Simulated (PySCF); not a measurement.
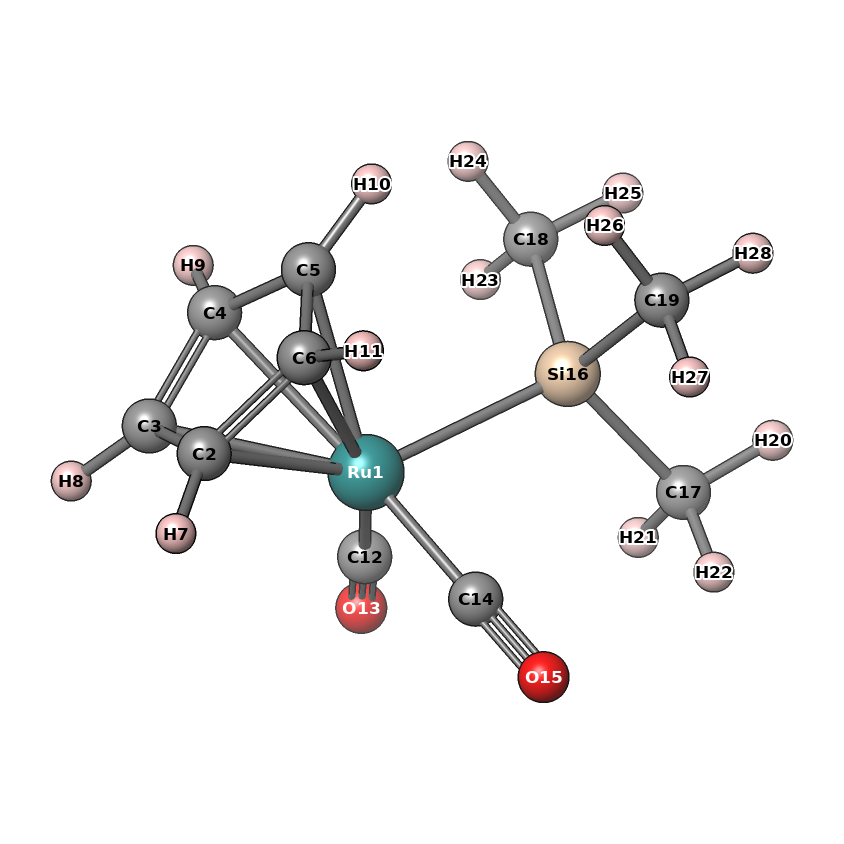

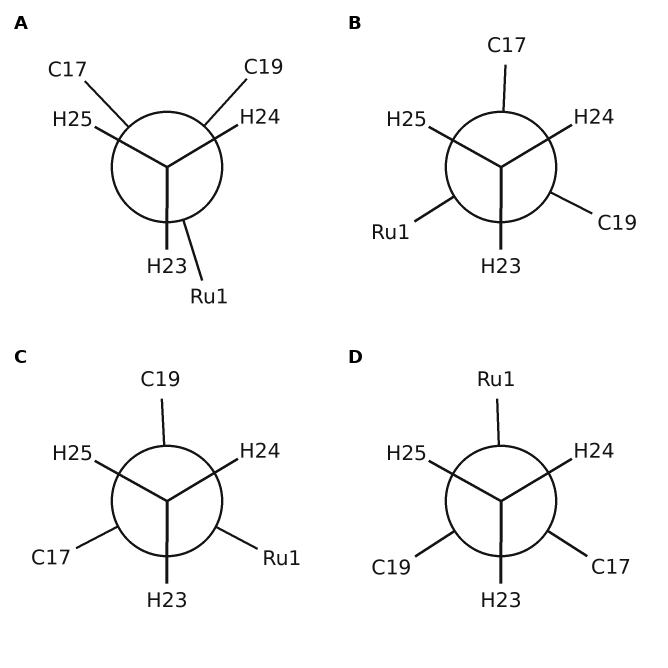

Depth is shown by fading: the farther an atom, the more it takes the colour of the background. Bonds that would overlap in a projection are set slightly apart. Charge 0, singlet. Computed geometry: PBE0-D3(BJ)/def2-SVP optimisation. No frequency run is at hand to confirm it as a minimum.

### Which Newman projection shows the view along C18–Si16, with C18 in front?

C. The torsion angle H23–C18–Si16–Ru1 is −62°, synclinal (gauche).

Timing: the PBE0-D3(BJ)/def2-SVP geometry optimisation behind this (28 atoms in its input) took 18 min on 2 threads of Intel Xeon Platinum 8259CL, with a peak memory of 2.6 GiB. The host was shared with other jobs, which can slow a run.
